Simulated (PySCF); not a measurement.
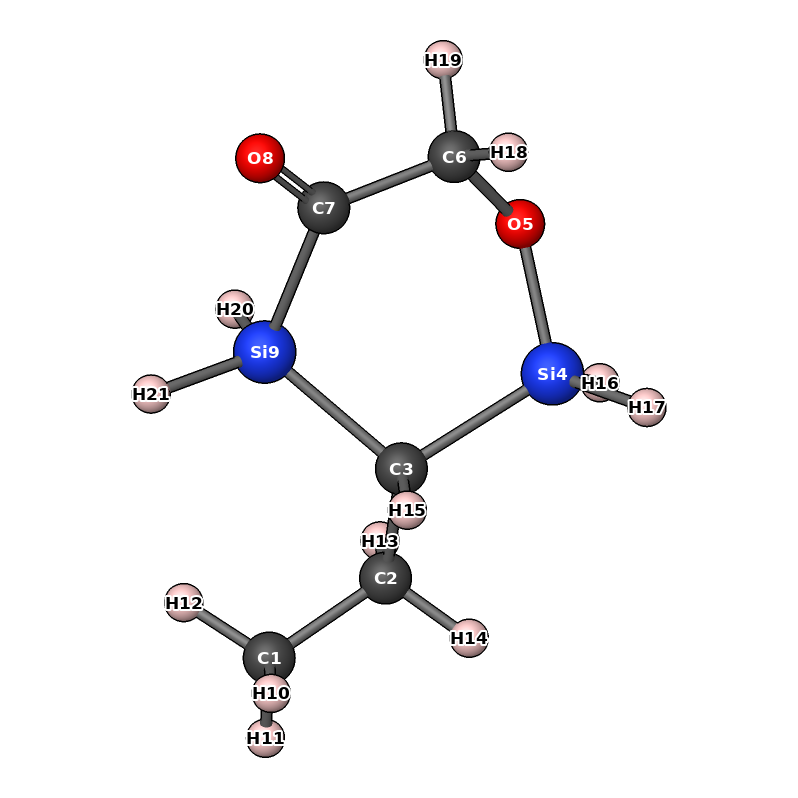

The questions are on isotropic NMR shieldings of the H atoms. The computed structure is the end point of a GFN2-xTB optimisation. No frequency run is at hand to confirm it as a minimum. Properties computed with GIAO PBE0/pcSseg-1 NMR shielding, non-relativistic, gas phase (PySCF 2.14.0).

> Which H atom is the most shielded (lowest chemical shift)?

H10 (30.92 ppm).

> Which H atom is the least shielded (highest chemical shift)?

H17 (26.43 ppm).

> How wide is the range of H shifts?

4.49 ppm.

Give the isotropic NMR shieldings of the H atoms atom by atom.

```json
{"atom": "H10", "σ (ppm)": "30.92"}
{"atom": "H11", "σ (ppm)": "30.33"}
{"atom": "H12", "σ (ppm)": "30.62"}
{"atom": "H13", "σ (ppm)": "30.19"}
{"atom": "H14", "σ (ppm)": "30.02"}
{"atom": "H15", "σ (ppm)": "30.82"}
{"atom": "H16", "σ (ppm)": "26.80"}
{"atom": "H17", "σ (ppm)": "26.43"}
{"atom": "H18", "σ (ppm)": "27.50"}
{"atom": "H19", "σ (ppm)": "27.20"}
{"atom": "H20", "σ (ppm)": "27.12"}
{"atom": "H21", "σ (ppm)": "27.48"}
```

The geometry is semi-empirical. Around Si such bond lengths and angles can be off by a tenth of an ångström or more and by several degrees, and values that hang on the shape move with them.

Time and hardware: the PBE0/pcSseg-1 NMR shielding run behind this (21 atoms in its input) needed 97 s (wall time) on one thread of Arm Neoverse N1, with a peak memory of 1.1 GiB. The host was shared with other jobs.
